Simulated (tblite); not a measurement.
# C$_{8}$H$_{14}$: geometry relaxation

System: C$_{8}$H$_{14}$.
Method: GFN2-xTB geometry optimisation, gas phase (tblite 0.8.0).

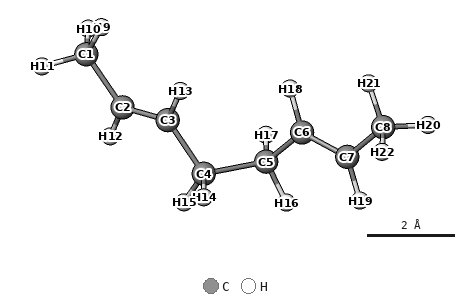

*The starting structure (ball-and-stick view, seen at a tilt; atoms are numbered from 1 in the order of the input).*

Bond lengths as drawn: C–C 1.32 to 1.55 Å and C–H 1.09 to 1.10 Å.

Summary

```csv
quantity,value
outcome,converged
total energy,−658.9540 eV
hardware,"1 CPU thread, shared host"
wall time,0.8 s
peak memory,0.2 GiB
```

Input
```
{"job": {"xc": "GFN2-xTB", "basis": "xTB", "kind": "relax"}, "charge": 0, "multiplicity": 1}
C      3.782600     1.028200     0.069600
C      2.815400    -0.096900    -0.140500
C      1.524000     0.053300    -0.395600
C      0.554700    -1.076300    -0.621900
C     -0.514900    -1.199800     0.489100
C     -1.520500    -0.074600     0.459600
C     -2.814300    -0.229400     0.163000
C     -3.804500     0.886200     0.163200
H      3.290700     2.002700    -0.024400
H      4.215800     0.968300     1.072200
H      4.574700     0.975300    -0.671900
H      3.235600    -1.105100    -0.046200
H      1.097900     1.061400    -0.479500
H      0.083500    -0.962500    -1.596800
H      1.104600    -2.022500    -0.652300
H     -1.033200    -2.157200     0.370600
H     -0.038200    -1.224500     1.473700
H     -1.142100     0.908000     0.724300
H     -3.197400    -1.215800    -0.081200
H     -4.604300     0.673700     0.883100
H     -3.362000     1.849600     0.426000
H     -4.258300     0.977300    -0.834300
```

The first line tells a small driver script what to run in tblite; the rest is the geometry in Å.

Launched with:
```bash
OMP_NUM_THREADS=1 python <driver script> task.json out
```

Output
```
step      E/eV     max force
  0    -658.90218    0.976
  1    -658.92134    0.719
  2    -658.93183    0.234
  3    -658.93853    0.161
  4    -658.94191    0.112
  5    -658.94330    0.087
  6    -658.94462    0.093
  7    -658.94523    0.084
  8    -658.94556    0.032
  9    -658.94556    0.032
 10    -658.94570    0.030
 11    -658.94618    0.057
 12    -658.94635    0.044
 13    -658.94669    0.081
 14    -658.94709    0.071
 15    -658.94740    0.043
 16    -658.94777    0.041
 17    -658.94807    0.039
 18    -658.94828    0.034
 19    -658.94838    0.022
 20    -658.94844    0.023
 21    -658.94851    0.025
 22    -658.94860    0.027
 23    -658.94875    0.038
 24    -658.94893    0.040
 25    -658.94914    0.038
 26    -658.94936    0.041
 27    -658.94957    0.038
 28    -658.94977    0.029
 29    -658.94995    0.032
 30    -658.95010    0.025
 31    -658.95023    0.026
 32    -658.95037    0.028
 33    -658.95053    0.037
 34    -658.95067    0.033
 35    -658.95077    0.019
 36    -658.95084    0.019
 37    -658.95091    0.024
 38    -658.95098    0.026
 39    -658.95103    0.015
 40    -658.95106    0.013
 41    -658.95109    0.014
 42    -658.95111    0.018
 43    -658.95113    0.012
 44    -658.95115    0.008
 45    -658.95115    0.007
 46    -658.95116    0.012
 47    -658.95118    0.013
 48    -658.95119    0.008
 49    -658.95120    0.009
 50    -658.95122    0.012
 51    -658.95125    0.021
 52    -658.95129    0.028
 53    -658.95134    0.022
 54    -658.95139    0.016
 55    -658.95143    0.014
 56    -658.95147    0.020
 57    -658.95150    0.021
 58    -658.95154    0.014
 59    -658.95156    0.012
 60    -658.95159    0.012
 61    -658.95162    0.016
 62    -658.95167    0.019
 63    -658.95173    0.018
 64    -658.95179    0.018
 65    -658.95186    0.018
 66    -658.95196    0.024
 67    -658.95210    0.028
 68    -658.95228    0.036
 69    -658.95245    0.032
 70    -658.95257    0.019
 71    -658.95264    0.015
 72    -658.95269    0.015
 73    -658.95274    0.016
 74    -658.95278    0.014
 75    -658.95281    0.013
 76    -658.95283    0.011
 77    -658.95286    0.012
 78    -658.95289    0.018
 79    -658.95291    0.013
 80    -658.95293    0.013
 81    -658.95295    0.012
 82    -658.95298    0.013
 83    -658.95301    0.013
 84    -658.95303    0.011
 85    -658.95305    0.013
 86    -658.95307    0.017
 87    -658.95311    0.023
 88    -658.95318    0.020
 89    -658.95325    0.022
 90    -658.95333    0.023
 91    -658.95343    0.030
 92    -658.95355    0.037
 93    -658.95364    0.019
 94    -658.95368    0.016
 95    -658.95371    0.012
 96    -658.95374    0.015
 97    -658.95376    0.009
 98    -658.95377    0.007
 99    -658.95379    0.007
100    -658.95380    0.008
101    -658.95381    0.008
102    -658.95383    0.007
103    -658.95384    0.006
104    -658.95385    0.007
105    -658.95385    0.006
106    -658.95386    0.005
107    -658.95387    0.006
108    -658.95387    0.006
109    -658.95388    0.006
110    -658.95389    0.006
111    -658.95389    0.005
112    -658.95390    0.005
113    -658.95390    0.005
114    -658.95391    0.006
115    -658.95392    0.005
116    -658.95393    0.005
117    -658.95394    0.005
118    -658.95394    0.005
119    -658.95394    0.004
120    -658.95395    0.004
121    -658.95395    0.004
```

Trajectory as extended XYZ (Å, eV, eV/Å), 5 of the 12 frames kept, from step=0 to step=121
```
22
Properties=species:S:1:pos:R:3:forces:R:3 step=0 energy=-658.90218
C     3.7826    1.0282    0.0696   -0.3190   0.1200   0.1140
C     2.8154   -0.0969   -0.1405   -0.0670  -0.1750   0.1230
C     1.5240    0.0533   -0.3956   -0.2460   0.2080  -0.1100
C     0.5547   -1.0763   -0.6219    0.3470  -0.1190   0.3620
C    -0.5149   -1.1998    0.4891   -0.3210   0.2390  -0.1570
C    -1.5205   -0.0746    0.4596   -0.4660  -0.3560  -0.0760
C    -2.8143   -0.2294    0.1630    0.9240   0.1740   0.2620
C    -3.8045    0.8862    0.1632   -0.3290   0.0450  -0.1470
H     3.2907    2.0027   -0.0244    0.0330  -0.2480  -0.0090
H     4.2158    0.9683    1.0722    0.0580  -0.0430  -0.1870
H     4.5747    0.9753   -0.6719    0.1460  -0.0250   0.0460
H     3.2356   -1.1051   -0.0462   -0.1230   0.3880  -0.0810
H     1.0979    1.0614   -0.4795    0.1950  -0.4300   0.0480
H     0.0835   -0.9625   -1.5968   -0.2260   0.1400   0.0000
H     1.1046   -2.0225   -0.6523    0.0760   0.0570   0.0480
H    -1.0332   -2.1572    0.3706   -0.0200   0.1080  -0.1010
H    -0.0382   -1.2245    1.4737    0.1520   0.1080  -0.1120
H    -1.1421    0.9080    0.7243   -0.0340  -0.1370  -0.0830
H    -3.1974   -1.2158   -0.0812    0.0120   0.1550   0.0050
H    -4.6043    0.6737    0.8831    0.0970   0.0330  -0.1900
H    -3.3620    1.8496    0.4260    0.0720  -0.2250  -0.0410
H    -4.2583    0.9773   -0.8343    0.0400  -0.0160   0.2850
22
Properties=species:S:1:pos:R:3:forces:R:3 step=33 energy=-658.95053
C     3.7327    1.0290    0.0868    0.0040   0.0020   0.0000
C     2.7726   -0.0914   -0.1412    0.0100   0.0030   0.0110
C     1.4862    0.0507   -0.4129    0.0160   0.0080   0.0160
C     0.5416   -1.0878   -0.6293    0.0060  -0.0020  -0.0050
C    -0.5010   -1.2048    0.4996   -0.0100   0.0050   0.0040
C    -1.4859   -0.0794    0.4801   -0.0010   0.0130  -0.0130
C    -2.7668   -0.2179    0.1830   -0.0360  -0.0020  -0.0100
C    -3.7694    0.8884    0.1458    0.0050  -0.0030   0.0030
H     3.2390    1.9945    0.0028   -0.0030  -0.0170   0.0010
H     4.1811    0.9476    1.0775   -0.0170   0.0010  -0.0080
H     4.5423    0.9832   -0.6422   -0.0090   0.0090   0.0010
H     3.2014   -1.0842   -0.0761    0.0000  -0.0060  -0.0060
H     1.0548    1.0407   -0.4757    0.0020   0.0130  -0.0140
H     0.0148   -0.9514   -1.5774   -0.0180   0.0010  -0.0050
H     1.1057   -2.0210   -0.6840    0.0090  -0.0130   0.0070
H    -1.0309   -2.1534    0.3913   -0.0110  -0.0030  -0.0110
H     0.0246   -1.2155    1.4580    0.0150   0.0040   0.0090
H    -1.0890    0.8998    0.7136   -0.0060   0.0000   0.0120
H    -3.1602   -1.2000   -0.0515    0.0050  -0.0020   0.0020
H    -4.5742    0.6888    0.8541    0.0120   0.0090  -0.0080
H    -3.3133    1.8439    0.3942    0.0110  -0.0160  -0.0020
H    -4.2167    0.9596   -0.8464    0.0150  -0.0020   0.0160
22
Properties=species:S:1:pos:R:3:forces:R:3 step=66 energy=-658.95196
C     3.6944    1.0500    0.0912   -0.0150  -0.0090  -0.0120
C     2.7532   -0.0879   -0.1301    0.0000  -0.0060  -0.0010
C     1.4716    0.0368   -0.4325    0.0000  -0.0030   0.0050
C     0.5370   -1.1137   -0.6371    0.0110   0.0160   0.0000
C    -0.4962   -1.2292    0.5021    0.0130  -0.0020   0.0020
C    -1.4736   -0.0977    0.4923   -0.0030  -0.0060   0.0000
C    -2.7509   -0.2160    0.1711    0.0240  -0.0020   0.0010
C    -3.7293    0.9099    0.1479   -0.0050   0.0090   0.0020
H     3.1796    2.0034    0.0017    0.0050   0.0090   0.0010
H     4.1452    0.9837    1.0817   -0.0120  -0.0030  -0.0110
H     4.5015    1.0160   -0.6408    0.0040   0.0090   0.0080
H     3.1926   -1.0741   -0.0372   -0.0120   0.0010   0.0030
H     1.0360    1.0233   -0.5286    0.0020  -0.0210  -0.0010
H    -0.0004   -0.9887   -1.5812    0.0010   0.0030   0.0050
H     1.1099   -2.0424   -0.6900   -0.0060   0.0050   0.0160
H    -1.0322   -2.1752    0.3980    0.0020   0.0040  -0.0140
H     0.0393   -1.2408    1.4552    0.0050  -0.0110   0.0000
H    -1.0746    0.8722    0.7590    0.0020   0.0000  -0.0010
H    -3.1547   -1.1851   -0.0941    0.0040  -0.0180   0.0000
H    -4.5334    0.7252    0.8597   -0.0170  -0.0010   0.0100
H    -3.2461    1.8497    0.4017    0.0000   0.0210   0.0040
H    -4.1793    1.0000   -0.8401   -0.0050   0.0050  -0.0150
22
Properties=species:S:1:pos:R:3:forces:R:3 step=88 energy=-658.95318
C     3.6431    1.0828    0.0863    0.0020   0.0050   0.0030
C     2.7269   -0.0779   -0.1190    0.0030   0.0060   0.0130
C     1.4510    0.0174   -0.4529    0.0040   0.0000  -0.0020
C     0.5386   -1.1528   -0.6383   -0.0010  -0.0030  -0.0030
C    -0.4958   -1.2705    0.4991   -0.0020   0.0070  -0.0030
C    -1.4486   -0.1178    0.5119    0.0010   0.0040   0.0050
C    -2.7211   -0.1987    0.1621   -0.0160   0.0010  -0.0110
C    -3.6813    0.9448    0.1562    0.0040  -0.0060  -0.0030
H     3.1125    2.0251   -0.0293    0.0010  -0.0090  -0.0110
H     4.0810    1.0474    1.0841   -0.0010  -0.0050  -0.0100
H     4.4609    1.0500   -0.6341    0.0000   0.0000   0.0100
H     3.1757   -1.0541    0.0206    0.0040   0.0060  -0.0010
H     1.0051    0.9927   -0.5970   -0.0100  -0.0040   0.0060
H     0.0005   -1.0518   -1.5844    0.0010  -0.0030  -0.0060
H     1.1273   -2.0723   -0.6726   -0.0050   0.0000   0.0020
H    -1.0513   -2.2025    0.3714    0.0040   0.0050  -0.0020
H     0.0382   -1.3154    1.4518    0.0070   0.0000   0.0000
H    -1.0339    0.8335    0.8188    0.0000  -0.0030   0.0000
H    -3.1356   -1.1525   -0.1429    0.0000   0.0090   0.0060
H    -4.4946    0.7547    0.8574    0.0040   0.0120  -0.0130
H    -3.1877    1.8733    0.4346   -0.0020  -0.0180   0.0080
H    -4.1211    1.0640   -0.8343    0.0040  -0.0030   0.0120
22
Properties=species:S:1:pos:R:3:forces:R:3 step=121 energy=-658.95395
C     3.6050    1.1096    0.0795   -0.0020  -0.0020   0.0000
C     2.7080   -0.0678   -0.1150    0.0020  -0.0020  -0.0010
C     1.4352    0.0015   -0.4667    0.0010   0.0010   0.0020
C     0.5404   -1.1842   -0.6407    0.0010   0.0020   0.0010
C    -0.4963   -1.3011    0.4949   -0.0010   0.0020   0.0000
C    -1.4350   -0.1374    0.5219   -0.0010   0.0020   0.0000
C    -2.7055   -0.1912    0.1595   -0.0010  -0.0010   0.0000
C    -3.6428    0.9706    0.1679    0.0010  -0.0020   0.0010
H     3.0717    2.0404   -0.0974   -0.0030   0.0010  -0.0020
H     4.0004    1.1186    1.0952    0.0010   0.0000   0.0020
H     4.4535    1.0560   -0.6027   -0.0010  -0.0030  -0.0010
H     3.1699   -1.0339    0.0489    0.0010  -0.0010   0.0020
H     0.9749    0.9667   -0.6329    0.0000   0.0000  -0.0010
H     0.0053   -1.1027   -1.5905    0.0010   0.0020   0.0020
H     1.1407   -2.0965   -0.6597   -0.0010   0.0000  -0.0030
H    -1.0615   -2.2255    0.3570   -0.0010   0.0000   0.0000
H     0.0380   -1.3619    1.4466    0.0030   0.0010  -0.0010
H    -1.0098    0.8015    0.8518    0.0010   0.0010   0.0020
H    -3.1340   -1.1305   -0.1689    0.0010   0.0000  -0.0010
H    -4.4862    0.7717    0.8291   -0.0010  -0.0020   0.0000
H    -3.1400    1.8743    0.5039   -0.0010   0.0020   0.0000
H    -4.0423    1.1413   -0.8318    0.0010  -0.0010  -0.0010
```

Hardware used: one thread of Arm Neoverse V1. The machine was shared with other jobs.
